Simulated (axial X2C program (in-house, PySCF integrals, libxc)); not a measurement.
## McO: relativistic diatomic calculation

McO, single determinant with Ω = 3/2 (not the lowest found). Computed at this level: PBE0, two-component X2C with atomic mean-field Coulomb and Gaunt terms, Mc dyall-cv3z, O dyall-av3z (cores contracted) (axial X2C program (in-house, PySCF integrals, libxc)).

### Input
```
{"zs": [115, 8], "q": 0, "bas": ["dyall-cv3z", "dyall-av3z"], "levels": ["PBE0", "HF", "r2SCAN0"], "cc": true, "r0": 2.19, "thr": -1.0, "nmax": 90, "npts": 10, "nst": 2, "ntry": 6}
```

The line is the task of a batch: nuclear charges, charge, bases, the levels to run, a first guess of the distance and further settings. This report covers PBE0 with spin-orbit coupling. The log is that of the reference distance 2.287 Å, started from orbitals converged before.

Hardware: 1 thread of Arm Neoverse N1, 16 GiB of memory available, shared host.

The run was one of a batch that the task file lists, launched with:
```bash
python <driver script> task.json out
```

### Log
```
two-component X2C + atomic mean field  PBE0
basis functions 236  fitting functions 1190  grid points 5081
iter        total energy     max residual
   1     -50945.704013491     1.03e-05
   2     -50945.704013492     1.06e-05
converged
one-electron -68580.26157529  Coulomb 18263.91417084  exact exchange -188.82381251  xc functional -584.62437033  nuclear repulsion 212.87408572  atomic mean-field constant -68.78251193
```

### The points of the curve

| R (Å) | E (hartree) | dipole (D; origin at the first atom, positive when the second is positive) | highest filled (eV) | lowest empty (eV) |
| --- | --- | --- | --- | --- |
| 1.927 | −50945.633721 | −3.02 | −5.59 | −4.20 |
| 1.990 | −50945.656360 | −3.48 | −5.71 | −3.91 |
| 2.081 | −50945.679791 | −4.11 | −5.85 | −3.53 |
| 2.150 | −50945.691429 | −4.55 | −5.91 | −3.29 |
| 2.218 | −50945.699217 | −4.97 | −5.92 | −3.09 |
| 2.287 | −50945.704013 | −5.38 | −5.89 | −2.92 |
| 2.367 | −50945.706730 | −5.83 | −5.80 | −2.76 |
| 2.447 | −50945.707142 | −6.25 | −5.68 | −2.65 |
| 2.550 | −50945.705297 | −6.77 | −5.51 | −2.56 |

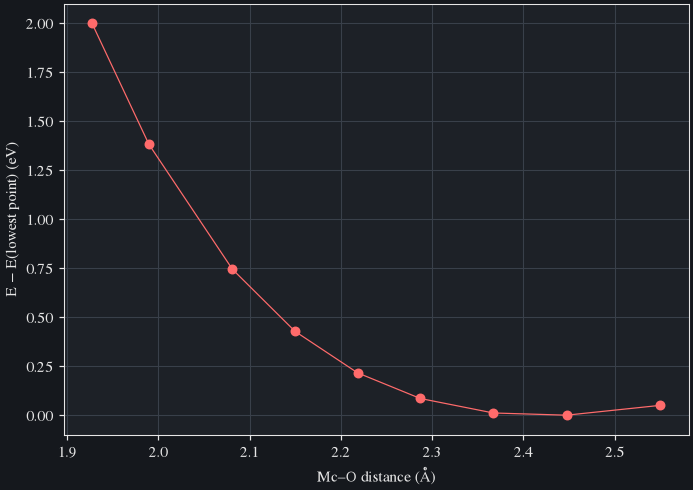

Fig. 1: Energy at 9 bond lengths, for one set of occupations held fixed; the line joins the points. A polynomial of degree 5 through 7 points gives rₑ = 2.423 Å, ωₑ = 372.6 cm⁻¹, ωₑxₑ = 2.0 cm⁻¹ and Bₑ = 0.1894 cm⁻¹. The minimum lies 2.05 eV below Mc + O, each computed as one determinant at the same level.

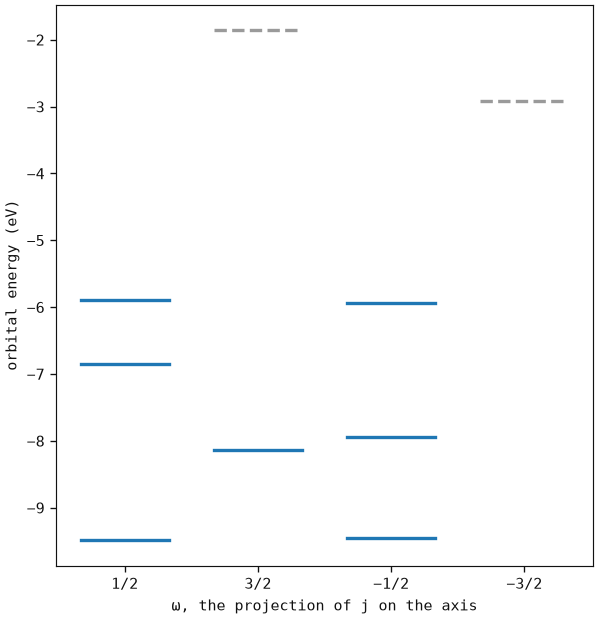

Fig. 2: Orbital energies near the frontier at 2.29 Å, filled (solid) and empty (dashed). The highest filled spinor (1/2; 78 % O p, 16 % Mc p) lies at −5.89 eV, the lowest empty one (−3/2; 60 % O p, 39 % Mc p) at −2.92 eV.

### Key numbers

| quantity | value |
| --- | --- |
| outcome | converged |
| bond length rₑ | 2.423 Å |
| ωₑ | 372.6 cm⁻¹ |
| energy at the minimum | −50945.70722 hartree |
| depth below the fragments | 2.05 eV |
| wall time | 21 s |
| peak memory | 0.8 GiB |

### Notes

Caveats: 9 of the 10 points asked for were kept.
